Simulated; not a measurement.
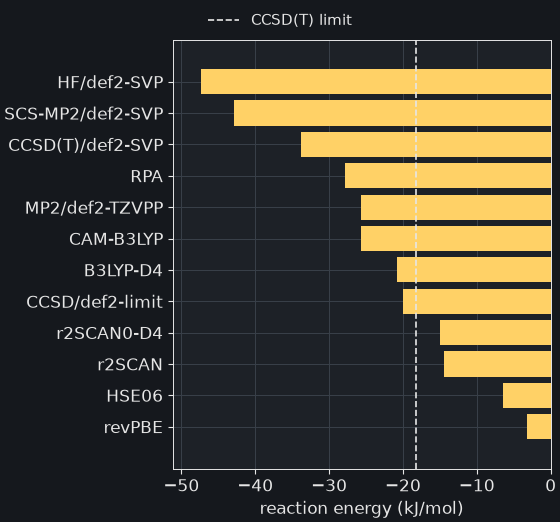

Electronic reaction energy of CH₈GeSi (C[SiH2][GeH3]) + SiH₄O₂ (O[SiH2]O) → GeSiH₆O₂ (O[SiH2][O][GeH3]) + CH₆Si (C[SiH3]) (SMILES in brackets) at several levels (functionals in def2-TZVPP unless a basis is named), isolated molecules at PBE0-D4 triple-zeta geometries, minima by their frequencies, no zero-point or thermal terms. The line is frozen-core CCSD(T) at the basis limit (MP2 extrapolated from triple and quadruple zeta, plus CCSD(T) less MP2 in a smaller set). RPA holds a correlation term that converges slowly with the basis, so part of the distance to the limit is basis error. No dispersion term is added to CAM-B3LYP, r2SCAN, HSE06 and revPBE. The distance of HF/def2-SVP, SCS-MP2/def2-SVP, CCSD(T)/def2-SVP and MP2/def2-TZVPP to the limit includes basis error. The limit lies 4.9 kJ/mol from CCSD(T)/def2-TZVPP, so the line itself is uncertain by a part of that.

What range do the values span, the line included?

From −47.4 kJ/mol (HF/def2-SVP) to −3.3 kJ/mol (revPBE).

Give the values.

```
           level  kJ/mol  less CCSD(T) limit
     HF/def2-SVP   −47.4               −29.1
SCS-MP2/def2-SVP   −42.9               −24.7
CCSD(T)/def2-SVP   −33.8               −15.5
             RPA   −27.9                −9.6
  MP2/def2-TZVPP   −25.6                −7.4
       CAM-B3LYP   −25.6                −7.4
        B3LYP-D4   −20.8                −2.5
 CCSD/def2-limit   −20.1                −1.8
      r2SCAN0-D4   −15.0                 3.2
          r2SCAN   −14.5                 3.8
           HSE06    −6.5                11.7
          revPBE    −3.3                15.0
   CCSD(T) limit   −18.3                 0.0
```

Known limits of this run: no scalar relativity up to krypton; outer-core shells are correlated without core-valence functions, which makes the correlated values less sure; one conformer of each flexible molecule.
